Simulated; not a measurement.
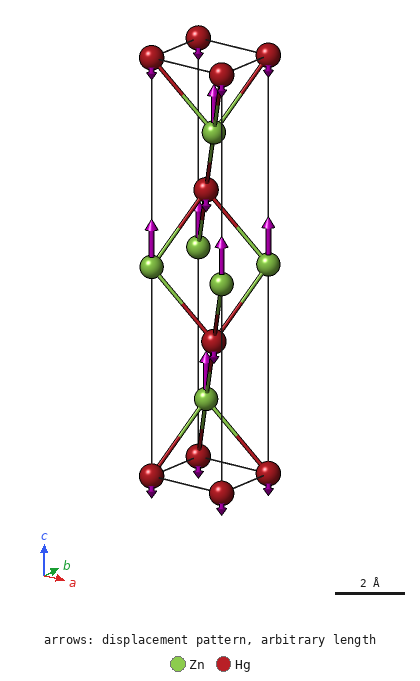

Phonons of crystalline ZnHg (a generated structure), space group R-3m (No. 166), at the zone centre. The optical levels lie at 71 (×2), 142 cm⁻¹. One mode is drawn. Displacements are drawn as purple arrows; their common scale and sign are arbitrary. Style: ball-and-stick. Shown: the conventional cell (3 times the calculation's cell), slightly off an axis. Lengths and directions refer to the drawn axes.

The calculation used DFT PBE, scalar-relativistic, plane waves, PAW. Settings: plane-wave cutoff 420 eV; k-point mesh 15 × 15 × 15; occupations fermi dirac; smearing width 0.15 eV; no spin polarisation.

The frequencies depend somewhat on the k-mesh and the smearing.

Q: To which level does it belong?

A: The level at 142 cm⁻¹. This is the A₂u mode, the highest optical level, infrared-active by symmetry. The Zn sublattice moves against the Hg sublattice, along c; the kinetic energy is shared as Zn 75 %, Hg 25 %. The crystal is a metal, so free carriers screen the infrared response.

The PBE phonon run behind this took 7.4 min on one thread (processor not recorded). The program was a development build.
